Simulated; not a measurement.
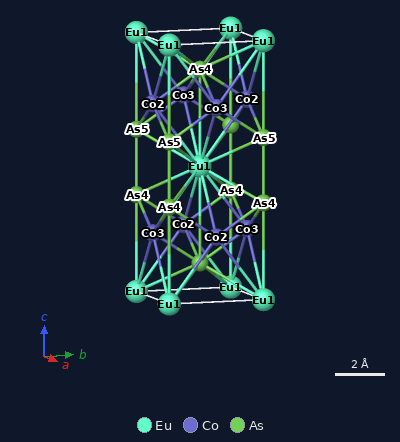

Figure 1. The structure as given in the input (ball-and-stick view of the cell 2 times as large as that of the calculation, set on its symmetry axes, seen slightly off an axis; atoms are numbered from 1 in the order of the input). An atom can appear more than once, as a periodic image.

## Run report: EuCo$_{2}$As$_{2}$, single-point calculation (part 1 of 2)

System: EuCo$_{2}$As$_{2}$ (I4/mmm, 5 atoms in the cell).
Method: DFT PBE+U, scalar-relativistic, plane waves, PAW, Ueff = 6 eV on Eu f, spin-polarised.

It belongs to a series of runs on one base structure; here: coarse mesh, to find the state of the open shells. Figures and captions count atoms from 1; the log counts them from 0 in places.

Input file
```yaml
crystal:
  lattice:
    - [-2.0461955301, 2.0461955301, 5.3586011657]
    - [2.0461955301, -2.0461955301, 5.3586011657]
    - [2.0461955301, 2.0461955301, -5.3586011657]
  atoms:
    - { symbol: Eu, position: [0.0, 0.0, 0.0], spin: 7.0 }
    - { symbol: Co, position: [0.75, 0.25, 0.5], spin: 1.5 }
    - { symbol: Co, position: [0.25, 0.75, 0.5], spin: 1.5 }
    - { symbol: As, position: [0.374, 0.374, 0.0] }
    - { symbol: As, position: [0.626, 0.626, 0.0] }
basis:
  ecutwfc: 420
  ecutrho_ratio: 4
kpoints:
  mp_grid: { grid: [5, 5, 5] }
hamiltonian:
  xc: pbe
  hubbard: { sites: [{ species: Eu, l: f, u_eff: 6.0 }] }
scf:
  occupations: { method: gaussian, width: 0.05 }
output:
  forces: true
  stress: true
  eigenvalues: true
  populations: true
  hubbard: { sites: [{ species: Eu, l: f }] }
magnetization:
  spin_polarized: true
```

Machine: 4 threads of Arm Neoverse V2, 24 GiB of memory available, shared host.

Launched with:
```bash
dft run input.yaml --threads 4 --pin off --max-ram 7168MiB --backend cpu --events-out ev --progress --plain --runs-dir out
```

Output
```
basis.fft_grid_basis auto: the FFT boxes are laid along the combinations [[1, 0, 1], [0, 1, 1], [0, 0, 1]] of the cell's own vectors, 4.092, 4.092 and 6.090 Å long. The dense box has 30×30×45 points. Along the cell's own vectors, as sized, it would have 45×45×45, 2.25 times as many. Of the 16 symmetry operations that the crystal satisfies within crystal.symmetry.tolerance (time reversal apart; of a slab, those that keep its plane) the dense box along the cell's own vectors carries 16, and the one as laid loses 12 of those. basis.fft_grid_basis: typed keeps the cell's own vectors: state it where this run's energies or levels are differenced outside the engine with another run's, or held beside a run that keeps those vectors.
Eu: projections on atomic orbitals take those of the free atom [Kr 4d10] 4f7 5s2 5p6 5d0 6s2, of charge +0.00 (hamiltonian.pseudopotentials.projection_atoms); the dataset's partial waves leave at most 1.0e-3 of an orbital's norm unspanned inside its sphere
Co: projections on atomic orbitals take those of the free atom [Ne] 3s2 3p6 3d7 4s2, of charge +0.00 (hamiltonian.pseudopotentials.projection_atoms); the dataset's partial waves leave at most 1.4e-6 of an orbital's norm unspanned inside its sphere
As: projections on atomic orbitals take those of the free atom [Ar] 3d10 4s2 4p3, of charge +0.00 (hamiltonian.pseudopotentials.projection_atoms); the dataset's partial waves leave at most 1.7e-6 of an orbital's norm unspanned inside its sphere
Engine: dft, aarch64-unknown-linux-gnu
Pseudopotentials: kind: paw
Pseudopotential: Eu, paw, valence charge 17, recommended cutoff 420 eV (normal), Eu.paw
Pseudopotential: Co, paw, valence charge 17, recommended cutoff 420 eV (normal), Co.paw
Pseudopotential: As, paw, valence charge 15, recommended cutoff 420 eV (normal), As.paw
Functional definition: PBE
  parameter kappa = 0.804
  parameter beta = 0.06672455060314922
  exchange = pbe_x(kappa = kappa, mu = beta*pi^2/3)
  correlation = pbe_c(beta = beta)
Crystal: 5 atoms, lattice volume = 89.744 Å³
Basis set: ecut = 420 eV, 1749 PW (Γ), FFT grids on a1+a3, a2+a3, a3, exchange–correlation on 60×60×90 points (8 copies of the dense FFT grid, shifted against one another)
Bands: 55, of which v1, the nominal top of the filled ones, is band 41 counted from 1 (40 counted from 0)
Symmetry: 16 space group operations
Space group: I4/mmm (ITA 139), of the structure as read, at distance tolerance 4.5e-5 Å
Magnetic group: BNS 139.531 (UNI 1191), of the structure as read, at distance tolerance 4.5e-5 Å
k-points: 18 of 125
Non-local potential: Eu, projectors of the file, l = 0: 3, l = 1: 2, l = 2: 2, l = 3: 3
Non-local potential: Co, projectors of the file, l = 0: 3, l = 1: 2, l = 2: 3, l = 3: 1
Non-local potential: As, projectors of the file, l = 0: 2, l = 1: 2, l = 2: 3, l = 3: 1
PAW form: soft (Blöchl's): semilocal exchange-correlation on the pseudo side does not see the compensation charge
PAW one-centre angular grid: Eu, 590 points (default); XC on 64 Gauss nodes
PAW one-centre angular grid: Co, 590 points (default); XC on 64 Gauss nodes
PAW one-centre angular grid: As, 590 points (default); XC on 64 Gauss nodes
Initial density: superposition of atomic densities (chi_scale 0.1, normalization cell)
Starting moments: Σ|m| = 3 μB on 2 of 5 sites
Initial wavefunctions: pseudopotential atomic-orbital guess
Functional: x = pbe(κ = 0.804, μ = 0.2195149727645171), c = pbe(β = 0.06672455060314922)
SCF iter   1: F=—  HF=-28733.663910 eV  |F-HF|=—  |Δ(HF+E_count)|=         —  Δρ=1.08e-1 (↑4.63e-2 ↓1.08e-1)  dr2=1.96e1  dr2_m=1.66e0  M=8.474 μB ∫|m|=8.552 μB  β_m=0.30  ethr=3.10e-3  ⟨swp⟩=5.8  Hψ=6601  notcnv=0  defer=30
preconditioner: auto → Kerker (q_TF=auto, 2.682 Å⁻¹)  [metal: Δε(μ)=0.034 eV  Ē_g=10.631 eV  σ=0.050 eV  W_gap=0.36  n_scr=32 (ndim 8)  ℏωp=25.7 eV  f_vac=0.000  D(μ)=2.64/eV (n_scr^D=14)]
spin=Collinear: Kerker preconditioning applied to the charge; magnetization (m = ρ↑ − ρ↓) channel mixes plain (no charge-response kernel on spin).
SCF iter   2: F=—  HF=-28732.917621 eV  |F-HF|=—  |Δ(HF+E_count)|=   7.46e-1  Δρ=5.27e-2 (↑5.27e-2 ↓3.79e-2)  dr2=3.03e0  dr2_m=3.11e-1  M=9.120 μB ∫|m|=9.297 μB  β_m=0.28  ethr=3.10e-3  ⟨swp⟩=2.6  Hψ=4602  notcnv=0
SCF iter   3: F=—  HF=-28732.901599 eV  |F-HF|=—  |Δ(HF+E_count)|=   1.60e-2  Δρ=2.53e-2 (↑2.37e-2 ↓2.53e-2)  dr2=1.46e0  dr2_m=3.02e-1  M=8.909 μB ∫|m|=9.082 μB  β_m=0.45  ethr=3.10e-3  ⟨swp⟩=2.3  Hψ=3044  notcnv=0
SCF iter   4: F=—  HF=-28733.444440 eV  |F-HF|=—  |Δ(HF+E_count)|=   5.43e-1  Δρ=1.84e-2 (↑1.84e-2 ↓7.43e-3)  dr2=3.76e-1  dr2_m=6.56e-2  M=8.986 μB ∫|m|=9.208 μB  β_m=0.46  ethr=1.81e-3  ⟨swp⟩=2.6  Hψ=2920  notcnv=0
SCF iter   5: F=—  HF=-28733.569981 eV  |F-HF|=—  |Δ(HF+E_count)|=   1.26e-1  Δρ=9.13e-3 (↑9.13e-3 ↓4.21e-3)  dr2=1.22e-1  dr2_m=6.67e-3  M=8.920 μB ∫|m|=9.168 μB  β_m=0.52  ethr=4.64e-4  ⟨swp⟩=3.8  Hψ=4231  notcnv=0
SCF iter   6: F=—  HF=-28733.554281 eV  |F-HF|=—  |Δ(HF+E_count)|=   1.57e-2  Δρ=4.00e-3 (↑4.00e-3 ↓3.17e-3)  dr2=8.55e-3  dr2_m=8.91e-3  M=8.817 μB ∫|m|=9.065 μB  β_m=0.76  ethr=1.50e-4  ⟨swp⟩=2.7  Hψ=3097  notcnv=0
SCF iter   7: F=—  HF=-28733.568380 eV  |F-HF|=—  |Δ(HF+E_count)|=   1.41e-2  Δρ=5.56e-3 (↑2.85e-3 ↓5.56e-3)  dr2=1.66e-2  dr2_m=1.10e-2  M=8.687 μB ∫|m|=8.936 μB  β_m=0.76  ethr=1.06e-5  ⟨swp⟩=2.6  Hψ=3662  notcnv=0
SCF iter   8: F=—  HF=-28733.574222 eV  |F-HF|=—  |Δ(HF+E_count)|=   5.84e-3  Δρ=2.87e-3 (↑2.87e-3 ↓2.65e-3)  dr2=2.02e-3  dr2_m=5.87e-3  M=8.580 μB ∫|m|=8.828 μB  β_m=0.88  ethr=1.06e-5  ⟨swp⟩=2.5  Hψ=3341  notcnv=0
SCF iter   9: F=—  HF=-28733.578320 eV  |F-HF|=—  |Δ(HF+E_count)|=   4.10e-3  Δρ=2.06e-3 (↑2.06e-3 ↓1.50e-3)  dr2=1.11e-2  dr2_m=2.61e-4  M=8.464 μB ∫|m|=8.696 μB  β_m=0.92  ethr=2.50e-6  ⟨swp⟩=2.6  Hψ=4075  notcnv=0
SCF iter  10: F=—  HF=-28733.577562 eV  |F-HF|=—  |Δ(HF+E_count)|=   7.58e-4  Δρ=8.84e-4 (↑3.29e-4 ↓8.84e-4)  dr2=7.69e-4  dr2_m=8.75e-5  M=8.446 μB ∫|m|=8.669 μB  β_m=0.93  ethr=2.50e-6  ⟨swp⟩=2.2  Hψ=3566  notcnv=0
SCF iter  11: F=—  HF=-28733.577593 eV  |F-HF|=—  |Δ(HF+E_count)|=   3.01e-5  Δρ=1.02e-3 (↑4.72e-4 ↓1.02e-3)  dr2=1.44e-3  dr2_m=7.33e-5  M=8.442 μB ∫|m|=8.665 μB  β_m=0.96  ethr=9.49e-7  ⟨swp⟩=2.0  Hψ=2658  notcnv=0
Initial density: handed on by an earlier stage of this run
Starting moments: Σ|m| = 3 μB on 2 of 5 sites; this step starts from the density that it was given
```

Time and hardware: the PBE+U single point behind this (5 atoms in its input) took 15 s on 4 threads of Arm Neoverse V2. The machine was shared with other jobs. The program was a development build.
